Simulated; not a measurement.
# Frequency calculation, with input and output: C$_{2}$HCl$_{2}$F

C$_{2}$HCl$_{2}$F (ctk1b6630), computed with B3LYP/6-31G*, RKS.

The geometry was optimised with B3LYP/6-31G*. Figures and captions count atoms from 1; the log counts them from 0 in places.

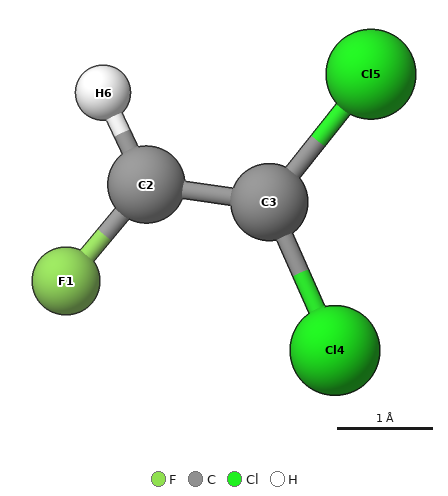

*The structure (ball-and-stick view, seen on its broad side; atoms are numbered from 1 in the order of the input).*

**The input**
```yaml
basis:
  gaussian: {orbitals: "6-31G*"}
crystal:
  periodic: [false, false, false]
  atoms:
    - {symbol: F, position_ang: [0.372502, -1.464123, 1.024007]}
    - {symbol: C, position_ang: [0.338534, -0.183516, 0.644963]}
    - {symbol: C, position_ang: [-0.248852, 0.198176, -0.489890]}
    - {symbol: Cl, position_ang: [-1.012342, -0.925490, -1.561657]}
    - {symbol: Cl, position_ang: [-0.272787, 1.874586, -0.949667]}
    - {symbol: H, position_ang: [0.822966, 0.500378, 1.332233]}
hamiltonian: {xc: {name: B3LYP}}
phonons: {temperatures: {t_min: 298.15, t_max: 298.15, t_step: 1}}
```

Launch command:
```bash
dft run molecule.yaml --threads 1 --pin off --max-ram 3480MiB --events-out events.jsonl --progress --plain --runs-dir runs
```

**Output**
```
Functional definition: B3LYP
  name "B3LYP"
  parameter a0 = 0.2
  parameter ax = 0.72
  parameter ac = 0.81
  exchange = (1 - a0 - ax)*slater_x + ax*b88_x + a0*exact_x
  correlation = (1 - ac)*vwn_rpa_c + ac*lyp_c
882 factors; integrals over basis functions are off by at most 2.8e-4 eV
mean field evaluation 1: about -29849.5780 eV, gradient 2.5e1 eV
mean field evaluation 2: about -29849.3308 eV, gradient 2.6e1 eV
mean field evaluation 4: about -29850.8298 eV, gradient 2.3e0 eV
mean field evaluation 8: about -29850.8618 eV, gradient 2.8e-2 eV
mean field -29850.86180442 eV, -1096.9989376715 hartree, gradient 7.1e-5 eV, S^2 0.000000; 0 other end points of the search recorded, 0 dependent functions left out
the calculation of the forces begins
reference -29850.86198878 eV, -1096.9989444466 hartree; 28, 28 occupied and 57, 57 virtual orbitals, 882 factors
these checks for a lower state are left out or cut short: stability, starts, cluster_reference, orbital_swaps, neighbouring_geometries, increment
882 factors; integrals over basis functions are off by at most 2.8e-4 eV
mean field evaluation 16: about -29850.8618 eV, gradient 9.7e-2 eV
mean field -29850.86179473 eV, -1096.9989373154 hartree, gradient 1.4e-6 eV, S^2 0.000000; 0 other end points of the search recorded, 0 dependent functions left out
[... from here on the field's lines of each further geometry are left out, up to the last ...]
the calculation of the forces begins
reference -29850.86193512 eV, -1096.9989424747 hartree; 28, 28 occupied and 57, 57 virtual orbitals, 882 factors
these checks for a lower state are left out or cut short: stability, starts, cluster_reference, orbital_swaps, neighbouring_geometries, increment
882 factors; integrals over basis functions are off by at most 2.8e-4 eV
mean field -29850.86174947 eV, -1096.9989356523 hartree, gradient 1.3e-6 eV, S^2 0.000000; 0 other end points of the search recorded, 0 dependent functions left out
the calculation of the forces begins
reference -29850.86193385 eV, -1096.9989424281 hartree; 28, 28 occupied and 57, 57 virtual orbitals, 882 factors
Total energy: -29850.86198878 eV, -1096.9989444466 hartree
Atom 0 at     0.372502    -1.464123     1.024007 Å, force    -0.000032     0.000063    -0.000169 eV/Å
Atom 1 at     0.338534    -0.183516     0.644963 Å, force    -0.000111     0.000127    -0.000082 eV/Å
Atom 2 at    -0.248852     0.198176    -0.489890 Å, force    -0.000129    -0.000205    -0.000176 eV/Å
Atom 3 at    -1.012342    -0.925490    -1.561657 Å, force     0.000031    -0.000071     0.000087 eV/Å
Atom 4 at    -0.272787     1.874586    -0.949667 Å, force     0.000090     0.000003     0.000107 eV/Å
Atom 5 at     0.822966     0.500378     1.332233 Å, force     0.000151     0.000083     0.000233 eV/Å
Dipole moment:     0.127967     0.137152     0.192377 e Å
Vibrations: 201.41 267.04 283.05 457.80 461.20 658.67 835.61 946.71 1187.12 1334.60 1727.92 3248.29 cm⁻¹, zero-point energy 0.719692 eV
```

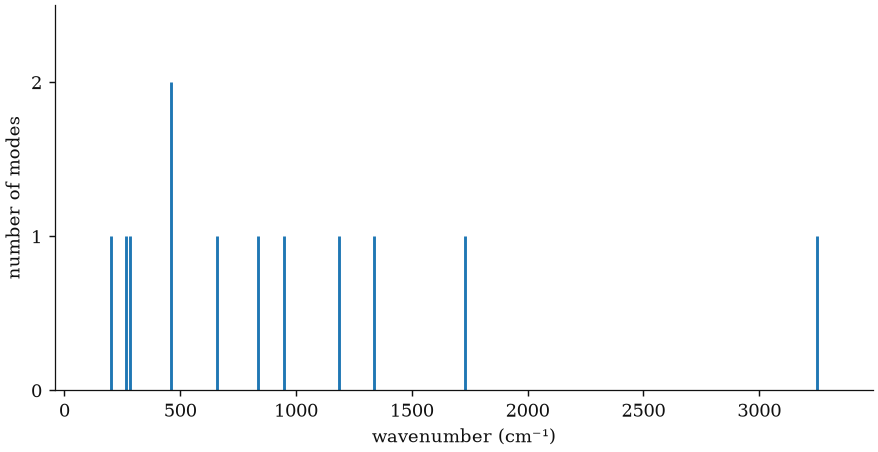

*Harmonic vibrational wavenumbers from the force constants; neighbouring modes closer than 14 cm⁻¹ are counted in one stick.*

12 modes from 201 to 3248 cm⁻¹, none imaginary.

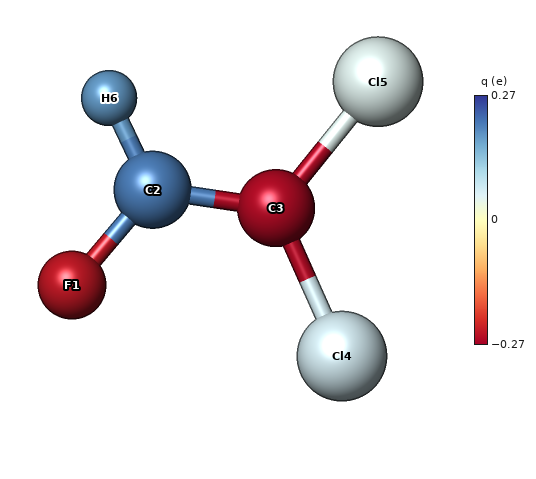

*Mulliken charges, as the colour of each atom (ball-and-stick view, seen on its broad side; atoms are numbered from 1 in the order of the input; Mulliken charges depend strongly on the basis).*

By element: F −0.24, C −0.25 to +0.21, Cl +0.05 to +0.06 and H +0.18 e.

**Results in brief**

```tsv
quantity	value
outcome	converged
total energy	−1096.998944 hartree
basis functions	85
largest force	0.000 eV/Å
zero-point energy	0.026448 hartree
dipole moment	1.29 D
wavenumbers, lowest and highest	201 and 3248 cm⁻¹
hardware	1 thread of Arm Neoverse V2, 112 GiB of memory available, shared host
wall time	85 s
peak memory	0.17 GiB
```
